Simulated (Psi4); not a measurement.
# Frequency calculation, with input and output: CaCl (part 1 of 4)

- system: CaCl (calcium monochloride), multiplicity 2, SMILES [Cl][Ca]
- method: PBE/6-31G*, UKS (Psi4 1.11)

The geometry was optimised with PBE/6-31G*.

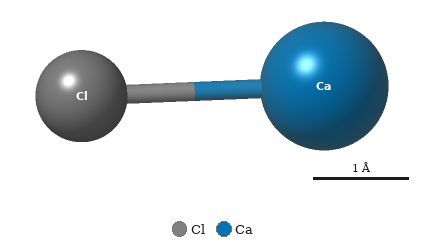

The structure as given in the input (ball-and-stick view, seen at a tilt). Sticks mark near contacts. Bond lengths as drawn: Ca–Cl 2.57 Å.

**The input (cacl.in)**
```
memory 1600 mb

molecule {
  0 2
  Cl     0.09461670     0.02305655    -0.13431795
  Ca    -0.16168308     0.05277627     4.71818882
  units au
}

set globals {
  basis                      6-31G*
  reference                  uks
  t                          298.15
  rotational_symmetry_number 1
}

e_tot, wfn = freq('pbe', return_wfn=True)
print_variables()
```

Machine: 1 thread of Intel Xeon (Granite Rapids), 16 GiB of memory available, shared host.

Launch command:
```bash
psi4 -i cacl.in -o cacl.out -n 1
```

**Output**
```
Psi4 1.11 release

         ----------------------------------------------------------
                                   FINDIF
         ----------------------------------------------------------

  Using finite-differences of gradients to determine vibrational frequencies and
  normal modes. Resulting frequencies are only valid at stationary points.
    Generating geometries for use with 3-point formula.
    Displacement size will be 5.00e-03.
    Number of atoms is 2.
    Number of irreps is 4.
    Number of SALCs is 3.
    Translations projected? 1. Rotations projected? 0.
    Index of SALCs per irrep:
      1 :  0
      2 :
      3 :  1
      4 :  2
    Number of SALCs per irrep:
      Irrep 1: 1
      Irrep 2: 0
      Irrep 3: 1
      Irrep 4: 1
    Number of geometries (including reference) is 5.
    Number of displacements per irrep:
      Irrep 1: 2
      Irrep 2: 0
      Irrep 3: 1
      Irrep 4: 1
 5 displacements needed ...

  //>>>>>>>>>>>>>>>>>>>>>>>>>>>>>>>>>>>//
  //    FiniteDifference Computations  //
  //<<<<<<<<<<<<<<<<<<<<<<<<<<<<<<<<<<<//

    -----------------------------------------------------------------------
                               Psi4 1.11 release

    h
    h
    h

    -----------------------------------------------------------------------

    Memory:     1.5 GiB
    Threads:    1
                ecpint, einsums, f̶o̶r̶t̶e̶, gauxc, gcp, g̶d̶m̶a̶, geometric, g̶p̶u̶_̶d̶f̶c̶c̶,
                i̶n̶t̶e̶g̶r̶a̶t̶o̶r̶x̶x̶, i̶p̶i̶, libefp, m̶d̶i̶, m̶p̶2̶d̶, m̶r̶c̶c̶, ooo,
                o̶p̶e̶n̶f̶e̶r̶m̶i̶o̶n̶p̶s̶i̶4̶, pcmsolver, p̶s̶i̶4̶f̶o̶c̶k̶c̶i̶, p̶s̶i̶x̶a̶s̶,
                p̶y̶e̶i̶n̶s̶u̶m̶s̶, r̶e̶s̶p̶, s̶i̶m̶i̶n̶t̶, s̶n̶s̶m̶p̶2̶,
                v̶2̶r̶d̶m̶_̶c̶a̶s̶s̶c̶f̶

gradient() will perform analytic gradient computation.

   => Loading Basis Set <=

    Name: 6-31G*
    Role: ORBITAL
    Keyword: BASIS

         ---------------------------------------------------------
                                   SCF
                              UKS Reference
                        1 Threads,   1525 MiB Core
         ---------------------------------------------------------

  ==> Geometry <==

    Molecular point group: c2v
    Full point group: C_inf_v

    Geometry (in Bohr), charge = 0, multiplicity = 2:

       Center              X                  Y                   Z               Mass
    ------------   -----------------  -----------------  -----------------  -----------------
         CL           0.000000000000     0.000000000000    -2.591604655897    34.968852682000
         CA           0.000000000000     0.000000000000     2.267756906271    39.962590863000

  Running in c2v symmetry.

  Rotational constants: A = ************  B =      0.13670  C =      0.13670 [cm^-1]
  Rotational constants: A = ************  B =   4098.12862  C =   4098.12862 [MHz]
  Nuclear repulsion =   69.968039144688348

  Charge       = 0
  Multiplicity = 2
  Electrons    = 37
  Nalpha       = 19
  Nbeta        = 18

  ==> Algorithm <==

  SCF Algorithm Type is DF.
  DIIS enabled.
  MOM disabled.
  Fractional occupation disabled.
  Guess Type is SAD.
  Energy threshold   = 1.00e-08
  Density threshold  = 1.00e-08
  Integral threshold = 1.00e-12

  ==> Primary Basis <==

  Basis Set: 6-31G*
    Blend: 6-31G*
    Number of shells: 18
    Number of basis functions: 42
    Number of Cartesian functions: 42
    Spherical Harmonics?: false
    Max angular momentum: 2

  ==> DFT Potential <==

   => LibXC <=

    Version 7.1.2

   => Composite Functional: PBE <=

    PBE GGA Exchange-Correlation Functional

    Deriv               =              1
    GGA                 =           TRUE
    Meta                =          FALSE

    Exchange Hybrid     =          FALSE
    MP2 Hybrid          =          FALSE

   => Exchange Functionals <=

    1.0000     XC_GGA_X_PBE

   => Correlation Functionals <=

    1.0000     XC_GGA_C_PBE

   => LibXC Density Thresholds  <==

    XC_GGA_C_PBE:  1.00E-12
    XC_GGA_X_PBE:  1.00E-15

   => Molecular Quadrature <=

    Radial Scheme          =       TREUTLER
    Pruning Scheme         =           NONE
    Nuclear Scheme         =       TREUTLER

    Blocking Scheme        =         OCTREE
    BS radius alpha        =              1
    Pruning alpha          =              1
    Radial Points          =             75
    Spherical Points       =            302
    Total Points           =          43527
    Total Blocks           =            433
    Max Points             =            256
    Max Functions          =             41
    Weights Tolerance      =       1.00E-15

   => Loading Basis Set <=

    Name: (6-31G* AUX)
    Role: JKFIT
    Keyword: DF_BASIS_SCF

  ==> Integral Setup <==

  DFHelper Memory: AOs need 0.006 GiB; user supplied 1.076 GiB.
  SCF_SUBTYPE=INCORE selected. In-core MEM_DF algorithm will be used.
  Using in-core AOs.

  ==> MemDFJK: Density-Fitted J/K Matrices <==

    J tasked:                   Yes
    K tasked:                    No
    wK tasked:                   No
    Memory [MiB]:              1101
    Algorithm:                 Core
    Schwarz Cutoff:           1E-12
    Mask sparsity (%):       2.8345
    Fitting Condition:        1E-10

   => Auxiliary Basis Set <=

  Basis Set: (6-31G* AUX)
    Blend: CC-PVDZ-JKFIT + DEF2-UNIVERSAL-JKFIT
    Number of shells: 80
    Number of basis functions: 333
    Number of Cartesian functions: 333
    Spherical Harmonics?: false
    Max angular momentum: 4

  Cached 100.0% of DFT collocation blocks in 0.042 [GiB].

  Minimum eigenvalue in the overlap matrix is 1.7742454586E-02.
  Reciprocal condition number of the overlap matrix is 4.0095143564E-03.
    Using symmetric orthogonalization.

  ==> Pre-Iterations <==

  SCF Guess: Superposition of Atomic Densities via on-the-fly atomic UHF (no occupation information).

   -------------------------
    Irrep   Nso     Nmo
   -------------------------
     A1        22      22
     A2         2       2
     B1         9       9
     B2         9       9
   -------------------------
    Total      42      42
   -------------------------

  ==> Iterations <==

                           Total Energy        Delta E     RMS |[F,P]|

   @DF-UKS iter SAD: -1136.86800684167474   -1.13687e+03   0.00000e+00
   @DF-UKS iter   1: -1137.24943211396703   -3.81425e-01   1.49362e-02 DIIS/ADIIS
   @DF-UKS iter   2: -1136.09332965181852    1.15610e+00   4.83146e-02 DIIS/ADIIS
   @DF-UKS iter   3: -1137.33990972688230   -1.24658e+00   6.22358e-03 DIIS/ADIIS
   @DF-UKS iter   4: -1137.35276005698756   -1.28503e-02   8.91590e-04 DIIS/ADIIS
   @DF-UKS iter   5: -1137.35316912840790   -4.09071e-04   2.94361e-04 DIIS/ADIIS
   @DF-UKS iter   6: -1137.35320831879653   -3.91904e-05   4.74862e-05 DIIS
   @DF-UKS iter   7: -1137.35320936285711   -1.04406e-06   2.68881e-06 DIIS
   @DF-UKS iter   8: -1137.35320936629751   -3.44039e-09   4.36336e-07 DIIS
   @DF-UKS iter   9: -1137.35320936640528   -1.07775e-10   3.85475e-08 DIIS
   @DF-UKS iter  10: -1137.35320936640687   -1.59162e-12   6.44247e-09 DIIS
  Energy and wave function converged.

  ==> Post-Iterations <==

   Electrons on quadrature grid:
      Nalpha   =   19.0000030141 ; deviation = 3.014e-06
      Nbeta    =   18.0000030151 ; deviation = 3.015e-06
      Ntotal   =   37.0000060292 ; deviation = 6.029e-06

   @Spin Contamination Metric:   3.422888816E-04
   @S^2 Expected:                7.500000000E-01
   @S^2 Observed:                7.503422889E-01
   @S   Expected:                5.000000000E-01
   @S   Observed:                5.000000000E-01

    Orbital Energies [Eh]
    ---------------------

    Alpha Occupied:

       1A1  -144.377808     2A1  -100.598451     3A1   -15.134212
       1B2   -12.334812     1B1   -12.334812     4A1   -12.333413
       5A1    -9.095653     6A1    -6.915023     2B2    -6.913128
       2B1    -6.913128     7A1    -1.755322     3B2    -1.072395
       3B1    -1.072395     8A1    -1.065889     9A1    -0.651676
      10A1    -0.249130     4B2    -0.223289     4B1    -0.223289
      11A1    -0.151508

    Alpha Virtual:

       5B1    -0.060174     5B2    -0.060174    12A1    -0.029679
      13A1     0.025575     6B1     0.077754     6B2     0.077754
      14A1     0.096320    15A1     0.119470     1A2     0.119472
       7B1     0.135905     7B2     0.135905    16A1     0.254115
      17A1     0.328445    18A1     0.485782     8B2     0.495906
       8B1     0.495906    19A1     0.609491     2A2     0.878845
      20A1     0.878917     9B2     0.893263     9B1     0.893263
      21A1     1.038201    22A1     4.228219

    Beta Occupied:

       1A1  -144.377107     2A1  -100.598155     3A1   -15.133488
       1B2   -12.334163     1B1   -12.334163     4A1   -12.332434
       5A1    -9.095365     6A1    -6.914187     2B2    -6.912966
       2B1    -6.912966     7A1    -1.752290     3B2    -1.068734
       3B1    -1.068734     8A1    -1.062243     9A1    -0.650018
      10A1    -0.245636     4B2    -0.222583     4B1    -0.222583

    Beta Virtual:

      11A1    -0.117129     5B2    -0.031472     5B1    -0.031472
      12A1    -0.007524    13A1     0.053083     6B2     0.099619
       6B1     0.099619    14A1     0.114975    15A1     0.138763
       1A2     0.138763     7B2     0.149296     7B1     0.149296
      16A1     0.264046    17A1     0.347743    18A1     0.489041
       8B2     0.497604     8B1     0.497604    19A1     0.614919
       2A2     0.879065    20A1     0.879137     9B2     0.896032
       9B1     0.896032    21A1     1.043218    22A1     4.229298

    Final Occupation by Irrep:
             A1    A2    B1    B2
    DOCC [    10,    0,    4,    4 ]
    SOCC [     1,    0,    0,    0 ]
    NA   [    11,    0,    4,    4 ]
    NB   [    10,    0,    4,    4 ]

  @DF-UKS Final Energy: -1137.35320936640687

   => Energetics <=

    Nuclear Repulsion Energy =             69.9680391446883476
    One-Electron Energy =               -1702.8311330128756254
    Two-Electron Energy =                 559.4488322997406158
    DFT Exchange-Correlation Energy =     -63.9389477979602603
    Empirical Dispersion Energy =           0.0000000000000000
    VV10 Nonlocal Energy =                  0.0000000000000000
    Total Energy =                      -1137.3532093664068725

  UHF NO Occupations:
  HONO-2 :    4 B2 1.9999365
  HONO-1 :    4 B1 1.9999365
  HONO-0 :   11 A1 1.0000000
  LUNO+0 :    5 B1 0.0000635
  LUNO+1 :    5 B2 0.0000635
  LUNO+2 :   12 A1 0.0000321
  LUNO+3 :    6 B1 0.0000042

Computation Completed

Properties will be evaluated at   0.000000,   0.000000,   0.000000 [a0]

Properties computed using the SCF density matrix

 Multipole Moments:

 ------------------------------------------------------------------------------------
     Multipole            Electronic (a.u.)      Nuclear  (a.u.)        Total (a.u.)
 ------------------------------------------------------------------------------------

 L = 1.  Multiply by 2.5417464519 to convert [e a0] to [Debye]
 Dipole X            :          0.0000000            0.0000000            0.0000000
 Dipole Y            :          0.0000000            0.0000000            0.0000000
 Dipole Z            :          0.6761703            1.2978590            1.9740293
 Magnitude           :                                                    1.9740293

 ------------------------------------------------------------------------------------

	total time  =          1 seconds =       0.02 minutes

         ------------------------------------------------------------
                                   SCF GRAD
         ------------------------------------------------------------

  ==> Geometry <==

    Molecular point group: c2v
    Full point group: C_inf_v

    Geometry (in Bohr), charge = 0, multiplicity = 2:

       Center              X                  Y                   Z               Mass
    ------------   -----------------  -----------------  -----------------  -----------------
         CL           0.000000000000     0.000000000000    -2.591604655897    34.968852682000
         CA           0.000000000000     0.000000000000     2.267756906271    39.962590863000

  Nuclear repulsion =   69.968039144688348

  ==> Basis Set <==

  Basis Set: 6-31G*
    Blend: 6-31G*
    Number of shells: 18
    Number of basis functions: 42
    Number of Cartesian functions: 42
    Spherical Harmonics?: false
    Max angular momentum: 2

  ==> DFJKGrad: Density-Fitted SCF Gradients <==

    Gradient:                    1
    J tasked:                  Yes
    K tasked:                   No
    wK tasked:                  No
    Integrals threads:           1
    Memory [MiB]:             1144
    Schwarz Cutoff:          1E-12
    Fitting Condition:       1E-10

   => Auxiliary Basis Set <=

  Basis Set: (6-31G* AUX)
    Blend: CC-PVDZ-JKFIT + DEF2-UNIVERSAL-JKFIT
    Number of shells: 80
    Number of basis functions: 333
    Number of Cartesian functions: 333
    Spherical Harmonics?: false
    Max angular momentum: 4

   => Molecular Quadrature <=

    Radial Scheme          =       TREUTLER
    Pruning Scheme         =           NONE
    Nuclear Scheme         =       TREUTLER

    Blocking Scheme        =         OCTREE
    BS radius alpha        =              1
    Pruning alpha          =              1
    Radial Points          =             75
    Spherical Points       =            302
    Total Points           =          43527
    Total Blocks           =            433
    Max Points             =            256
    Max Functions          =             41
    Weights Tolerance      =       1.00E-15

  -Total Gradient:
     Atom            X                  Y                   Z
    ------   -----------------  -----------------  -----------------
       1       -0.000000000000    -0.000000000000    -0.000039234032
       2       -0.000000000000     0.000000000000     0.000117452167

	total time  =          0 seconds =       0.00 minutes

    Psi4 run time: 0:00:01.34

    -----------------------------------------------------------------------
                               Psi4 1.11 release

    h
    h
    h

    -----------------------------------------------------------------------

    Memory:     1.5 GiB
    Threads:    1
                ecpint, einsums, f̶o̶r̶t̶e̶, gauxc, gcp, g̶d̶m̶a̶, geometric, g̶p̶u̶_̶d̶f̶c̶c̶,
                i̶n̶t̶e̶g̶r̶a̶t̶o̶r̶x̶x̶, i̶p̶i̶, libefp, m̶d̶i̶, m̶p̶2̶d̶, m̶r̶c̶c̶, ooo,
                o̶p̶e̶n̶f̶e̶r̶m̶i̶o̶n̶p̶s̶i̶4̶, pcmsolver, p̶s̶i̶4̶f̶o̶c̶k̶c̶i̶, p̶s̶i̶x̶a̶s̶,
                p̶y̶e̶i̶n̶s̶u̶m̶s̶, r̶e̶s̶p̶, s̶i̶m̶i̶n̶t̶, s̶n̶s̶m̶p̶2̶,
                v̶2̶r̶d̶m̶_̶c̶a̶s̶s̶c̶f̶

gradient() will perform analytic gradient computation.

  ==> Geometry <==

    Molecular point group: c2v
    Full point group: C_inf_v

    Geometry (in Bohr), charge = 0, multiplicity = 2:

       Center              X                  Y                   Z               Mass
    ------------   -----------------  -----------------  -----------------  -----------------
         CL           0.000000000000     0.000000000000    -2.592222137583    34.968852682000
         CA           0.000000000000     0.000000000000     2.268297227248    39.962590863000

  Running in c2v symmetry.

  Rotational constants: A = ************  B =      0.13663  C =      0.13663 [cm^-1]
  Rotational constants: A = ************  B =   4096.17646  C =   4096.17646 [MHz]
  Nuclear repulsion =   69.951372369818998

  Charge       = 0
  Multiplicity = 2
  Electrons    = 37
  Nalpha       = 19
  Nbeta        = 18

   => Molecular Quadrature <=

    Radial Scheme          =       TREUTLER
    Pruning Scheme         =           NONE
    Nuclear Scheme         =       TREUTLER

    Blocking Scheme        =         OCTREE
    BS radius alpha        =              1
    Pruning alpha          =              1
    Radial Points          =             75
    Spherical Points       =            302
    Total Points           =          43525
    Total Blocks           =            433
    Max Points             =            256
    Max Functions          =             41
    Weights Tolerance      =       1.00E-15

   => Auxiliary Basis Set <=

  Basis Set: (6-31G* AUX)
    Blend: CC-PVDZ-JKFIT + DEF2-UNIVERSAL-JKFIT
    Number of shells: 80
    Number of basis functions: 333
    Number of Cartesian functions: 333
    Spherical Harmonics?: false
    Max angular momentum: 4

  Cached 100.0% of DFT collocation blocks in 0.042 [GiB].

  Minimum eigenvalue in the overlap matrix is 1.7744378944E-02.
  Reciprocal condition number of the overlap matrix is 4.0103948874E-03.
    Using symmetric orthogonalization.

  ==> Iterations <==

                           Total Energy        Delta E     RMS |[F,P]|
```

Time and hardware: the Psi4 run behind this (2 atoms in its input) needed 8.1 s of wall time on one thread of Intel Xeon 6975P-C (Granite Rapids). The machine was shared with other jobs, which can slow a run.
